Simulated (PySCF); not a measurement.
## Electronic structure of AlH3N2 in real space

Input file:

```
{"job": {"kind": "inter", "xc": "wB97M-D3(BJ)", "basis": "def2-TZVPD", "pairs": false}, "charge": 0, "multiplicity": 1, "parts": [{"atoms": "0-3", "charge": 0, "multiplicity": 1}, {"atoms": "4-5", "charge": 0, "multiplicity": 1}]}
Al    -0.224429    -0.244277    -0.028677
H     -1.412876     0.003457    -1.054529
H      0.551343     0.997611     0.590839
H      0.398971    -1.702036     0.100547
N     -1.565811    -0.492402     1.705212
N     -2.227171    -0.614019     2.561143
```

Command:

```sh
OMP_NUM_THREADS=1 python cluster_run.py task.json out
```

Geometry: PBE0-D3(BJ)/def2-TZVPD.

The calculation used PySCF, wB97M-D3(BJ)/def2-TZVPD, SCF density, gas phase.

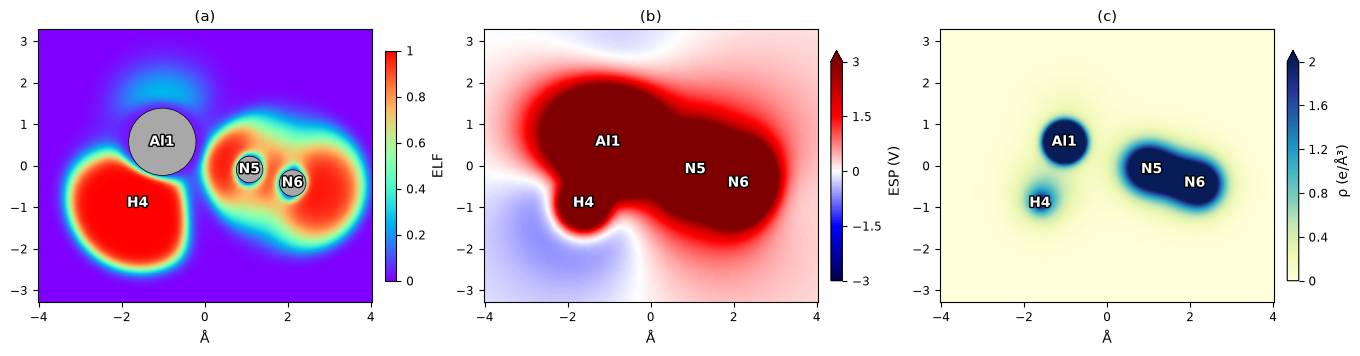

Figure 1. (a) electron localisation function; (b) electrostatic potential; (c) total electron density on the plane of atoms H4, Al1 and N5. Grey discs cover the atomic cores in the ELF map.

Describe what can be read from this map.

Answer. The plane passes through Al, H and N nuclei.
N–N (1.09 Å): ρ is about 4.9 e/Å³ halfway; the ELF peaks at about 0.85 between the atoms: a short, multiple covalent bond.
Al–N (2.21 Å): ρ is about 0.28 e/Å³ halfway, with its minimum of 0.2 e/Å³ about 0.9 Å from Al; the ELF peaks at about 0.95 in the valence shell of N, 0.7 Å from its nucleus, and is about 0.50 at the midpoint.
Al–H (1.59 Å): the density is about 0.53 e/Å³ at the midpoint; the ELF climbs to about 1 towards the hydrogen.
The ELF also peaks beside N6, away from the bonds: lone-pair regions.
In this plane, outside the dense part of the molecule, the potential is most negative (−0.6 V) near H4.

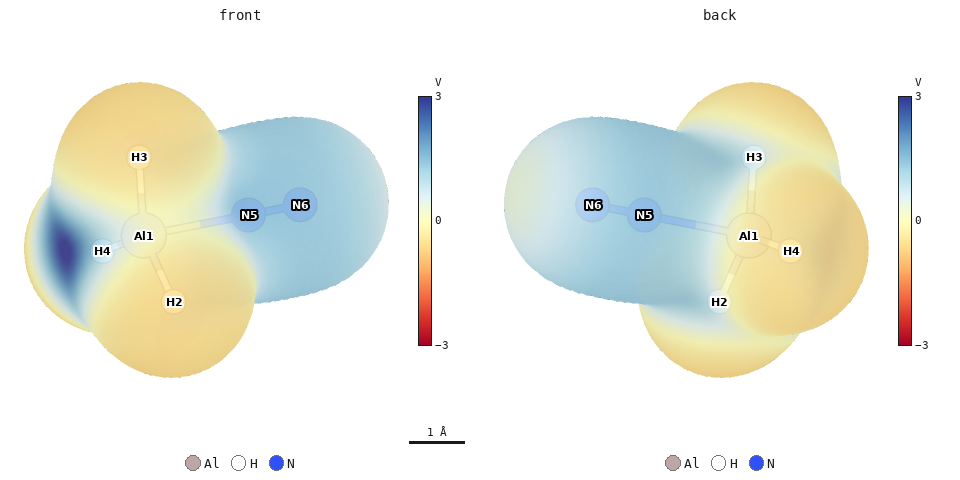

Figure 2. The electrostatic potential painted on the density surface at 0.002 e/bohr³, seen from the front and from behind; red is negative and blue positive.

Which sites attract a positive test charge, and which a negative one?

Answer. A positive charge is drawn to the negative regions and a negative charge to the positive ones. The most negative region (about −0.6 V) lies over H2, H3 and H4, the most positive (about +2.7 V) over Al1.

What dipole moment does the calculation give?

Answer. Its dipole moment is 2.00 D.

The PySCF run behind this (6 atoms in its input) took 26 s (wall time) on one thread of Arm Neoverse N1, with a peak memory of 0.63 GiB. The host was shared with other jobs, which can slow a run.
